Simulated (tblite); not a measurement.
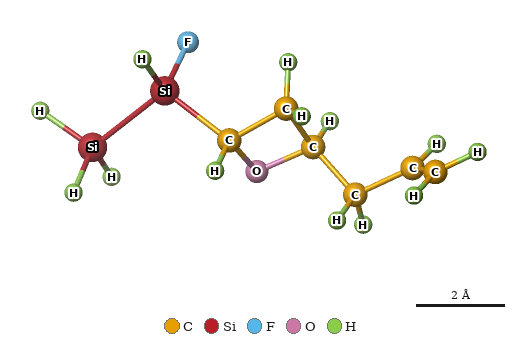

This is the input geometry for a relaxation of C6H13FOSi2. Style: ball-and-stick. Shown at a tilt.

Method: tblite, GFN2-xTB geometry optimisation, gas phase.

```xyz
23

C    -4.0812   -0.1355    0.1372
C    -3.0954   -0.8828    0.6026
C    -1.8415   -1.2327   -0.1618
C    -0.6298   -0.6643    0.5502
C    -0.3851    0.8433    0.5018
C     0.8047    0.4908   -0.3982
Si    2.5246    1.1327    0.2142
F     2.6581    0.8493    1.7985
Si    4.1902    0.0749   -0.9726
O     0.5776   -0.9304   -0.2024
H    -4.0637    0.2926   -0.8614
H    -4.9717    0.0675    0.7456
H    -3.1800   -1.3016    1.6252
H    -1.7699   -2.3209   -0.2409
H    -1.9084   -0.8322   -1.1873
H    -0.5191   -1.0829    1.5823
H    -1.1577    1.4372   -0.0026
H    -0.1691    1.2915    1.4673
H     0.6625    0.7609   -1.4428
H     2.6058    2.6067    0.0253
H     4.2050   -1.3877   -0.7513
H     4.0083    0.3297   -2.4309
H     5.5310    0.6208   -0.5883
```

**Predict the outcome.**

H21 moves most after the best rigid fit: 1.48 Å. By element the largest moves are H 1.48 Å, O 0.95 Å, Si 0.92 Å, F 0.80 Å, C 0.69 Å. Among the contacts that change: Si9–H23 1.498 → 1.472 Å, C2–H13 1.108 → 1.082 Å, Si7–H20 1.488 → 1.463 Å, C6–Si7 1.935 → 1.910 Å. Among the angles between lasting bonds that change: Si9–Si7–H20 110.5° → 126.8°, Si7–C6–O10 114.9° → 106.4°, F8–Si7–H20 107.1° → 99.6°. Among other motions, torsion angles change about C6–Si7 by about 40°. Over 211 geometry steps the energy falls by 0.249 eV. Cost: 4 s on 1 thread of Arm Neoverse N1, on a shared host.

Final geometry:

```xyz
23

C    -3.8752   -0.5163    0.5097
C    -2.7179   -1.1487    0.5560
C    -1.6578   -1.0475   -0.4917
C    -0.3720   -0.4682    0.0956
C    -0.3948    1.0238    0.4358
C     0.7374    1.1450   -0.5904
Si    2.5118    1.4525    0.0469
F     2.3556    1.5746    1.6629
Si    3.6515   -0.4795   -0.4825
O     0.6496   -0.2749   -0.8887
H    -4.1406    0.1198   -0.3191
H    -4.6106   -0.6115    1.2901
H    -2.4744   -1.7825    1.3990
H    -1.4280   -2.0384   -0.8932
H    -1.9909   -0.4141   -1.3159
H    -0.0079   -1.1090    0.9089
H    -1.3200    1.5285    0.1667
H    -0.1285    1.2758    1.4585
H     0.4707    1.7268   -1.4782
H     2.9182    2.8228   -0.2642
H     3.3028   -1.5950    0.4037
H     3.4152   -0.8846   -1.8670
H     5.1008   -0.2725   -0.3333
```

After the run, drawn alike:

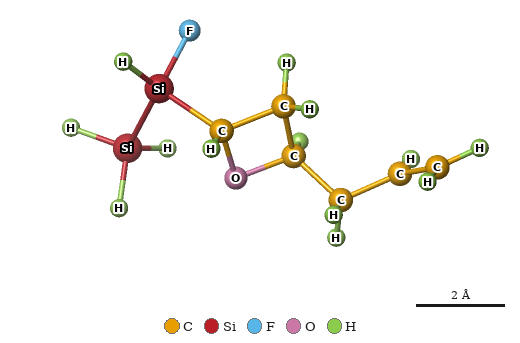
